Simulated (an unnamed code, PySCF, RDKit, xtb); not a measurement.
# CH5LiSn: a search for the lowest isomer, part 2 of 2

Task: start from the formula CH5LiSn, draw up candidate structures, narrow them down in stages, and characterise the one that lies lowest at 298.15 K.

xtb, the unnamed code and PySCF; isolated molecules. The steps go on from the part before.

## (11) Free energies and the winner

Energies in kcal/mol from c254a; G adds the thermal terms to the CCSD(T)/def2-TZVP energy.

```
label                        SMILES     spin  PBE0-D3(BJ)/def2-SVP  HF/def2-TZVP  MP2/def2-TZVP  CCSD(T)/def2-TZVP    G  share at equilibrium     T1
c254a  [H]1[CH2][Sn]2[H][Li]1[H]2 ‡  singlet                   0.0           0.0            0.0                0.0  0.0               100.0 %  0.015
c878a               [Li][SnH2][CH3]  singlet                  12.7           4.7            9.0                8.4  7.4               < 0.1 %  0.014
```

‡ marks the bonded skeleton alone, with all bonds drawn single: no Lewis structure was assigned that passes a check against the bond lengths.

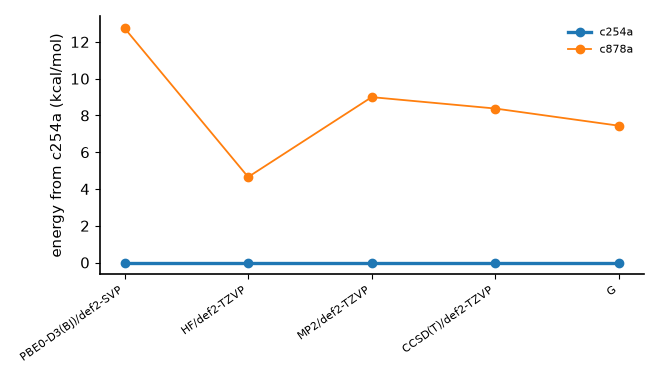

The finalists at each level, measured from c254a.

Lowest found: c254a, `[H]1[CH2][Sn]2[H][Li]1[H]2` ‡, a singlet of point group Cs. Bond lengths: C1–Sn3 2.322 Å, C1–H4 1.101 Å, C1–H5 1.116 Å, C1–H6 1.101 Å, Sn3–H7 1.867 Å, Sn3–H8 1.867 Å. Some angles: C1–Sn3–H7 85.2°, C1–Sn3–H8 85.2°, Sn3–C1–H4 106.4°, Sn3–C1–H5 125.9°, Sn3–C1–H6 106.4°, H7–Sn3–H8 80.6°, H4–C1–H5 104.7°. H7 bridges Li2 and Sn3 (1.862 and 1.867 Å); H8 bridges Li2 and Sn3 (1.862 and 1.867 Å).

```xyz
8

C    -0.2575    0.1842    1.0563
Li   -0.1322    1.4284   -0.8188
Sn    1.4784    1.7261    1.0742
H     0.2025   -0.8041    1.2098
H    -0.9870    0.0311    0.2264
H    -0.8789    0.4045    1.9377
H     0.2497    2.8836    0.2774
H     1.7172    1.2432   -0.7131
```

‡ marks the bonded skeleton alone, with all bonds drawn single: no Lewis structure was assigned that passes a check against the bond lengths.

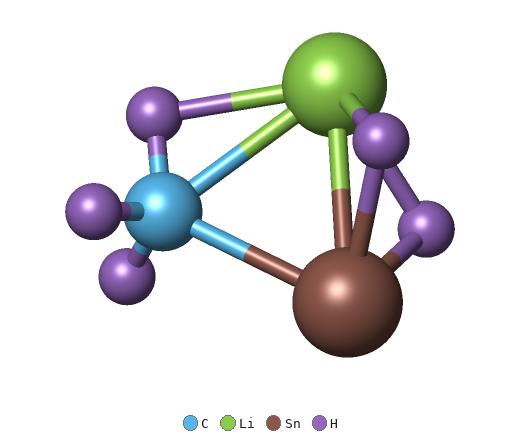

The lowest structure found, seen from a chosen angle (carbon blue, lithium green, tin brown, hydrogen purple).

## (12) Density, orbitals and dipole (PBE0/def2-TZVPD)

input.yaml reads:

```yaml
crystal:
  periodic: [false, false, false]
  atoms:
    - {symbol: C, position_ang: [-0.257463, 0.184201, 1.056258]}
    - {symbol: Li, position_ang: [-0.132151, 1.428350, -0.818779]}
    - {symbol: Sn, position_ang: [1.478440, 1.726107, 1.074166]}
    - {symbol: H, position_ang: [0.202467, -0.804061, 1.209798]}
    - {symbol: H, position_ang: [-0.986999, 0.031095, 0.226388]}
    - {symbol: H, position_ang: [-0.878927, 0.404531, 1.937744]}
    - {symbol: H, position_ang: [0.249702, 2.883619, 0.277402]}
    - {symbol: H, position_ang: [1.717151, 1.243225, -0.713095]}
basis:
  gaussian:
    orbitals: def2-TZVPD
hamiltonian:
  xc: {name: PBE0}
output: {forces: true, orbitals: {seedname: orbitals}}
```

Launch:

```
$ dft run input.yaml --threads 1 --pin off --max-ram 2610MiB --events-out events.jsonl --progress --plain --runs-dir runs
```

Output (excerpt; [...] marks lines left out):

```text
Warning: RAYON_NUM_THREADS=1 ignored (pool sized by the plan → 1); use --threads N
Functional definition: PBE0
  name "PBE0"
[...]
1082 factors; their error is unknown
[...]
mean field -7153.45725368 eV, -262.8847052851 hartree, gradient 1.3e-5 eV, S^2 0.000000; 0 other end points of the search recorded, 0 dependent functions left out
[...]
reference -7153.45729909 eV, -262.8847069541 hartree; 18, 18 occupied and 137, 137 virtual orbitals, 1082 factors
Total energy: -7153.45729909 eV, -262.8847069541 hartree
Atom 0 at    -0.257463     0.184201     1.056258 Å, force    -0.093290    -0.164700     0.134667 eV/Å
Atom 1 at    -0.132151     1.428350    -0.818779 Å, force     0.032661     0.014929     0.023572 eV/Å
Atom 2 at     1.478440     1.726107     1.074166 Å, force    -0.176987    -0.067786    -0.149734 eV/Å
Atom 3 at     0.202467    -0.804061     1.209798 Å, force    -0.118317     0.257135    -0.051485 eV/Å
Atom 4 at    -0.986999     0.031095     0.226388 Å, force     0.144982     0.023709     0.176284 eV/Å
Atom 5 at    -0.878927     0.404531     1.937744 Å, force     0.156434    -0.049853    -0.236341 eV/Å
Atom 6 at     0.249702     2.883619     0.277402 Å, force     0.050415    -0.032538     0.035849 eV/Å
Atom 7 at     1.717151     1.243225    -0.713095 Å, force     0.004102     0.019104     0.067189 eV/Å
Dipole moment:    -0.595114    -0.189356    -0.568121 e Å
```

Run time: 15 s. Hardware: 1 thread of AMD EPYC (Zen 3), shared host.

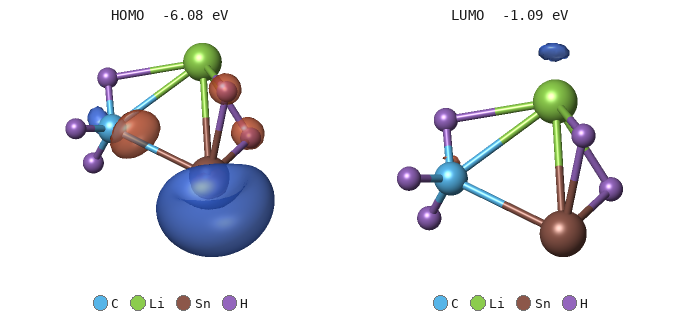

Frontier orbitals of this run, surfaces at ±0.2 Å^-3/2.

## (13) Frequencies after a tight-binding relaxation (GFN2-xTB)

start.xyz reads:

```xyz
8
c254a
C     -0.257463     0.184201     1.056258
Li    -0.132151     1.428350    -0.818779
Sn     1.478440     1.726107     1.074166
H      0.202467    -0.804061     1.209798
H     -0.986999     0.031095     0.226388
H     -0.878927     0.404531     1.937744
H      0.249702     2.883619     0.277402
H      1.717151     1.243225    -0.713095
```

Launch:

```
$ xtb start.xyz --gfn 2 --ohess tight
```

Output (excerpt; [...] marks lines left out):

```text
* xtb version 6.7.1
[...]
          :  # basis functions                  23          :
[...]
          :  # electrons                        14          :
[...]
          :  Hamiltonian                  GFN2-xTB          :
[...]
          :  net charge                          0          :
          :  unpaired electrons                  0          :
[...]
   *** convergence criteria satisfied after 12 iterations ***
[...]
   *** GEOMETRY OPTIMIZATION CONVERGED AFTER 16 ITERATIONS ***
[...]
   *** convergence criteria satisfied after 3 iterations ***
[...]
         ::                     SUMMARY                     ::
         :::::::::::::::::::::::::::::::::::::::::::::::::::::
         :: total energy              -7.072063042848 Eh    ::
         :: gradient norm              0.000110674312 Eh/a0 ::
         :: HOMO-LUMO gap              4.052229760650 eV    ::
         ::.................................................::
         :: SCC energy                -7.131153263394 Eh    ::
         :: -> isotropic ES            0.024458814896 Eh    ::
         :: -> anisotropic ES          0.012277541081 Eh    ::
         :: -> anisotropic XC          0.003360579727 Eh    ::
         :: -> dispersion             -0.005466833960 Eh    ::
         :: repulsion energy           0.059090220546 Eh    ::
         :: add. restraining           0.000000000000 Eh    ::
         :: total charge              -0.000000000000 e     ::
         :::::::::::::::::::::::::::::::::::::::::::::::::::::
[...]
         7        2.0000           -0.3589092              -9.7664 (HOMO)
         8                         -0.2099927              -5.7142 (LUMO)
[...]
     #   Z          covCN         q      C6AA      α(0)
     1   6 C        3.627    -0.197    24.887     7.186
     2   3 Li       2.388     0.489    34.393    17.737
     3  50 Sn       2.442     0.243   398.499    40.155
     4   1 H        0.924     0.024     2.669     2.555
     5   1 H        0.925     0.024     2.681     2.560
     6   1 H        0.924     0.024     2.669     2.555
     7   1 H        1.181    -0.303    23.023     7.491
     8   1 H        1.181    -0.303    23.027     7.492
[...]
          | TOTAL ENERGY               -7.072063042843 Eh   |
          | TOTAL ENTHALPY             -7.021405745410 Eh   |
          | TOTAL FREE ENERGY          -7.059756778378 Eh   |
          | GRADIENT NORM               0.000110639600 Eh/α |
[...]
```

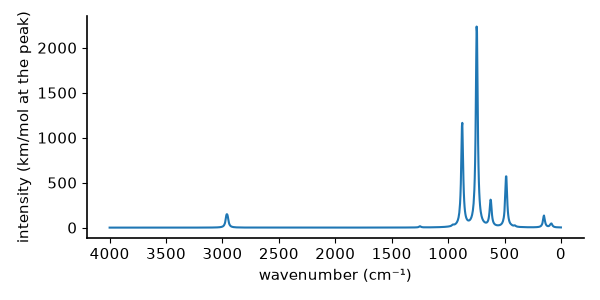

Harmonic infrared spectrum, unscaled, lines broadened by 10 cm⁻¹.

## (14) Electronic excitations (TD-B3LYP/def2-SVPD)

An in-house driver calls PySCF's response routines at TD-B3LYP/def2-SVPD; it has no typed input.

Output:

```text
coarse grid: 30656 points
cycle   1  E = -261.1779267729  dE = -2.140e+01  |g| = 2.682e+00  |ddm| = 1.167e+01
cycle   2  E = -233.4112274418  dE =  2.777e+01  |g| = 1.055e+01  |ddm| = 3.050e+01
cycle   3  E = -262.8959906595  dE = -2.948e+01  |g| = 5.410e-01  |ddm| = 2.877e+01
cycle   4  E = -262.9771436694  dE = -8.115e-02  |g| = 1.555e-01  |ddm| = 1.065e+00
cycle   5  E = -262.9838572890  dE = -6.714e-03  |g| = 8.649e-02  |ddm| = 2.862e-01
cycle   6  E = -262.9859180857  dE = -2.061e-03  |g| = 2.349e-02  |ddm| = 1.104e-01
cycle   7  E = -262.9861199641  dE = -2.019e-04  |g| = 4.712e-03  |ddm| = 4.039e-02
cycle   8  E = -262.9861290250  dE = -9.061e-06  |g| = 5.437e-04  |ddm| = 8.787e-03
final grid: 62960 points
cycle   9  E = -262.9861718871  dE = -1.009e-07  |g| = 3.446e-04  |ddm| = 3.047e-03
cycle  10  E = -262.9861719022  dE = -1.507e-08  |g| = 2.693e-04  |ddm| = 1.257e-03
cycle  11  E = -262.9861719224  dE = -2.020e-08  |g| = 4.562e-05  |ddm| = 5.392e-04
cycle  12  E = -262.9861719229  dE = -5.650e-10  |g| = 7.820e-06  |ddm| = 5.396e-05
converged SCF energy = -262.9861719229

Static polarisability (au): isotropic 77.972, principal 68.557 79.618 85.741

Singlet excitations
state   eV       nm        f      main configurations
  1   3.8704    320.3   0.03953   H->L 0.99
  2   5.0297    246.5   0.04541   H-1->L 0.97
  3   5.0676    244.7   0.07565   H->L+1 0.93
  4   5.1252    241.9   0.08872   H->L+2 0.95
  5   5.1709    239.8   0.05526   H-2->L 0.95
  6   5.6281    220.3   0.08948   H->L+3 0.85, H->L+4 0.14
  7   5.8679    211.3   0.00050   H->L+5 0.66, H-1->L+1 0.33
  8   5.8999    210.1   0.02384   H->L+4 0.71, H-1->L+2 0.11, H->L+3 0.10

Triplet excitations (Tamm-Dancoff, eV): 3.6198 4.0953 4.5193
```

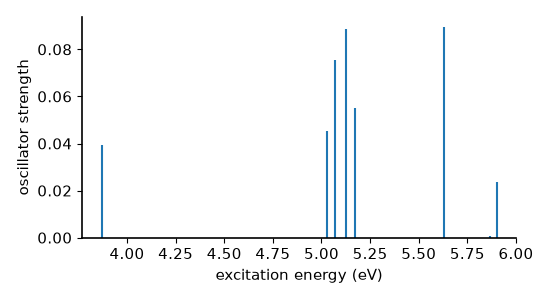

Vertical excitations as sticks.

The roots found:

```
excited state  energy (eV)  strength
            1        3.870    0.0395
            2        5.030    0.0454
            3        5.068    0.0756
            4        5.125    0.0887
            5        5.171    0.0553
            6        5.628    0.0895
            7        5.868    0.0005
            8        5.900    0.0238
```

## (15) The cation at the same geometry (PBE0/def2-TZVPD)

input.yaml reads:

```yaml
crystal:
  periodic: [false, false, false]
  atoms:
    - symbol: C
      position_ang: [-0.257463, 0.184201, 1.056258]
    - symbol: Li
      position_ang: [-0.132151, 1.428350, -0.818779]
    - symbol: Sn
      position_ang: [1.478440, 1.726107, 1.074166]
    - symbol: H
      position_ang: [0.202467, -0.804061, 1.209798]
    - symbol: H
      position_ang: [-0.986999, 0.031095, 0.226388]
    - symbol: H
      position_ang: [-0.878927, 0.404531, 1.937744]
    - symbol: H
      position_ang: [0.249702, 2.883619, 0.277402]
    - symbol: H
      position_ang: [1.717151, 1.243225, -0.713095]
basis:
  gaussian:
    orbitals: def2-TZVPD
total_charge: 1
magnetization:
  spin_polarized: true
  initial_magnetization: 1
hamiltonian:
  xc: {name: PBE0}
```

Launch:

```
$ dft run input.yaml --threads 1 --pin off --max-ram 2610MiB --events-out events.jsonl --progress --plain --runs-dir runs
```

Output:

```text
Warning: RAYON_NUM_THREADS=1 ignored (pool sized by the plan → 1); use --threads N
[... 2 set-up lines as earlier in the session ...]
  parameter a = 0.25
  parameter kappa = 0.804
  parameter beta = 0.06672455060314922
  exchange = (1 - a)*pbe_x(kappa = kappa, mu = beta*pi^2/3) + a*exact_x
  correlation = pbe_c(beta = beta)
1082 factors; their error is unknown
mean field evaluation 1: about -7129.6573 eV, gradient 5.7e1 eV
mean field evaluation 2: about -7099.7403 eV, gradient 8.2e1 eV
mean field evaluation 4: about -7145.1847 eV, gradient 5.1e0 eV
mean field evaluation 8: about -7145.3212 eV, gradient 1.8e-1 eV
mean field evaluation 16: about -7145.3898 eV, gradient 8.7e-4 eV
mean field -7145.38981712 eV, -262.5882324598 hartree, gradient 3.5e-5 eV, S^2 0.753448; 2 other end points of the search recorded, 0 dependent functions left out
reference -7145.38985716 eV, -262.5882339315 hartree; 18, 17 occupied and 137, 138 virtual orbitals, 1082 factors
Total energy: -7145.38985716 eV, -262.5882339315 hartree
```

It took 19 s on 1 thread of AMD EPYC (Zen 3), shared host.

Difference from the parent: 8.07 eV.

## (16) The anion at the same geometry (PBE0/def2-TZVPD)

Edit input.yaml of step 15 so:

```diff
@@ -1 +1,3 @@
+basis:
+  gaussian: {orbitals: def2-TZVPD}
 crystal:
@@ -19,10 +21,5 @@
       position_ang: [1.717151, 1.243225, -0.713095]
-basis:
-  gaussian:
-    orbitals: def2-TZVPD
-total_charge: 1
-magnetization:
-  spin_polarized: true
-  initial_magnetization: 1
-hamiltonian:
-  xc: {name: PBE0}
+scf: {lower_state_search: "off"}
+total_charge: -1
+magnetization: {spin_polarized: true, initial_magnetization: 1}
+hamiltonian: {xc: {name: PBE0}}
```

Launch:

```
$ dft run input.yaml --threads 1 --pin off --max-ram 2610MiB --events-out events.jsonl --progress --plain --runs-dir runs
```

Output (excerpt; [...] marks lines left out):

```text
Warning: RAYON_NUM_THREADS=1 ignored (pool sized by the plan → 1); use --threads N
[... 2 set-up lines as earlier in the session ...]
[...]
1082 factors; their error is unknown
[...]
mean field -7153.70521602 eV, -262.8938177332 hartree, gradient 6.2e-6 eV, S^2 0.750324; 0 other end points of the search recorded, 0 dependent functions left out
reference -7153.70527431 eV, -262.8938198752 hartree; 19, 18 occupied and 136, 137 virtual orbitals, 1082 factors
Total energy: -7153.70527431 eV, -262.8938198752 hartree
Checks for a lower state left out: stability, starts, cluster_reference, orbital_swaps, neighbouring_geometries, increment
```

Wall time 8.7 s (1 thread of AMD EPYC (Zen 3), shared host).

Parent less the species with the added electron: 0.25 eV.

## (17) The triplet at the same geometry (PBE0/def2-TZVPD)

input.yaml reads:

```yaml
crystal:
  periodic: [false, false, false]
  atoms:
    - {symbol: C, position_ang: [-0.257463, 0.184201, 1.056258]}
    - {symbol: Li, position_ang: [-0.132151, 1.428350, -0.818779]}
    - {symbol: Sn, position_ang: [1.478440, 1.726107, 1.074166]}
    - {symbol: H, position_ang: [0.202467, -0.804061, 1.209798]}
    - {symbol: H, position_ang: [-0.986999, 0.031095, 0.226388]}
    - {symbol: H, position_ang: [-0.878927, 0.404531, 1.937744]}
    - {symbol: H, position_ang: [0.249702, 2.883619, 0.277402]}
    - {symbol: H, position_ang: [1.717151, 1.243225, -0.713095]}
basis:
  gaussian:
    orbitals: def2-TZVPD
magnetization:
  spin_polarized: true
  initial_magnetization: 2
hamiltonian:
  xc: {name: PBE0}
```

Launch:

```
$ dft run input.yaml --threads 1 --pin off --max-ram 2610MiB --events-out events.jsonl --progress --plain --runs-dir runs
```

Output (excerpt; [...] marks lines left out):

```text
Warning: RAYON_NUM_THREADS=1 ignored (pool sized by the plan → 1); use --threads N
[... 7 set-up lines as earlier in the session ...]
1082 factors; their error is unknown
mean field evaluation 1: about -7140.2647 eV, gradient 4.3e1 eV
mean field evaluation 2: about -7114.9662 eV, gradient 7.0e1 eV
mean field evaluation 4: about -7149.3590 eV, gradient 6.6e0 eV
mean field evaluation 8: about -7149.6604 eV, gradient 2.7e-1 eV
mean field evaluation 16: about -7149.7279 eV, gradient 2.2e-3 eV
mean field evaluation 32: about -7149.7279 eV, gradient 2.8e-5 eV
mean field -7149.72789925 eV, -262.7476540380 hartree, gradient 1.2e-5 eV, S^2 2.004444; 5 other end points of the search recorded, 0 dependent functions left out
reference -7149.72794763 eV, -262.7476558157 hartree; 19, 17 occupied and 136, 138 virtual orbitals, 1082 factors
Total energy: -7149.72794763 eV, -262.7476558157 hartree
```

Run time: 42 s. Hardware: 1 thread of AMD EPYC (Zen 3), shared host.

It lies 3.73 eV above the singlet.

## (18) Stability of the closed-shell solution (PBE0/def2-SVP)

calc.py reads:

```python
from pyscf import gto, dft

mol = gto.M(
    atom=[
    ('C', (-0.257463, 0.184201, 1.056258)),
    ('Li', (-0.132151, 1.428350, -0.818779)),
    ('Sn', (1.478440, 1.726107, 1.074166)),
    ('H', (0.202467, -0.804061, 1.209798)),
    ('H', (-0.986999, 0.031095, 0.226388)),
    ('H', (-0.878927, 0.404531, 1.937744)),
    ('H', (0.249702, 2.883619, 0.277402)),
    ('H', (1.717151, 1.243225, -0.713095)),
],
    verbose=3,
    basis='def2-svp',
    charge=0,
    max_memory=1860,
    ecp={'Sn': 'def2-svp'},
)

mf = dft.RKS(mol)
mf.xc = 'pbe0'
mf = mf.density_fit(auxbasis='def2-universal-jkfit')
mf.grids.level = 3
mf.max_cycle = 100
mf.kernel()
if not mf.converged:
    mf = mf.newton().run(mf.mo_coeff, mf.mo_occ)

e_final = mf.e_tot
print('Final energy', e_final)
mo_i, mo_e, stable_i, stable_e = mf.stability(internal=True, external=True, return_status=True)
print('stable: internal', stable_i, 'external', stable_e)
```

Launch:

```
$ OMP_NUM_THREADS=1 python calc.py
```

Output:

```text
converged SCF energy = -262.826152637377
Final energy -262.8261526373774
<class 'pyscf.df.df_jk.DFRKS'> wavefunction is stable in the internal stability analysis
<class 'pyscf.df.df_jk.DFRKS'> wavefunction is stable in the real -> complex stability analysis
<class 'pyscf.df.df_jk.DFRKS'> wavefunction is stable in the RHF/RKS -> UHF/UKS stability analysis
stable: internal True external True
```

## (19) What came out

The summary covers parts 1 to 2.

```
                                                       quantity                                                                     value
                                         lowest structure found                                             hydrogen-bridged, singlet, Cs
                                                  next finalist                        [Li][SnH2][CH3], singlet, 7.4 kcal/mol higher in G
                      share at equilibrium, among the finalists                                                                   100.0 %
                                                         funnel  21 starts, 15 minima at GFN2-xTB, 10 screening runs, 3 relaxed, 2 ranked
harmonic wavenumbers, lowest and highest (PBE0-D3(BJ)/def2-SVP)                                                         165 and 3171 cm⁻¹
                            rotational constants, same geometry                                               0.4999, 0.1775, 0.1409 cm⁻¹
                                dipole moment (PBE0/def2-TZVPD)                                                                    4.06 D
                                  HOMO energy (PBE0/def2-TZVPD)                                                                  -6.08 eV
                                  LUMO energy (PBE0/def2-TZVPD)                                                                  -1.09 eV
                                HOMO–LUMO gap (PBE0/def2-TZVPD)                                                                   4.98 eV
                         lowest excitation (TD-B3LYP/def2-SVPD)                                                       3.87 eV (f = 0.040)
                   strongest of the states computed, same level                                                       5.63 eV (f = 0.089)
            lowest triplet excitation, same level, Tamm-Dancoff                                                                   3.62 eV
                                     vertical ionisation energy                                                                   8.07 eV
                                     vertical electron affinity                                                                   0.25 eV
                                  vertical triplet less singlet                                                                  +3.73 eV
```

What this shows: a hydrogen-bridged structure, in which H7 bridges Li2 and Sn3 (1.862 and 1.867 Å); H8 bridges Li2 and Sn3 (1.862 and 1.867 Å) comes out lowest. The next finalist is drawn with the same bonds, or is the same ion pair with the metal elsewhere. PBE0-D3(BJ)/def2-SVP, HF/def2-TZVP and MP2/def2-TZVP already put its bonding pattern lowest among the structures in one piece. Spin-orbit coupling, which matters for elements this heavy, is left out. The search is not exhaustive (a finite list of starts, one conformer a finalist), so a lower isomer can't be ruled out. Patterns outside the rules of the enumeration were met only by chance. Bonds to the alkali or alkaline-earth atom are largely ionic, and its place along soft bends is ill-defined.
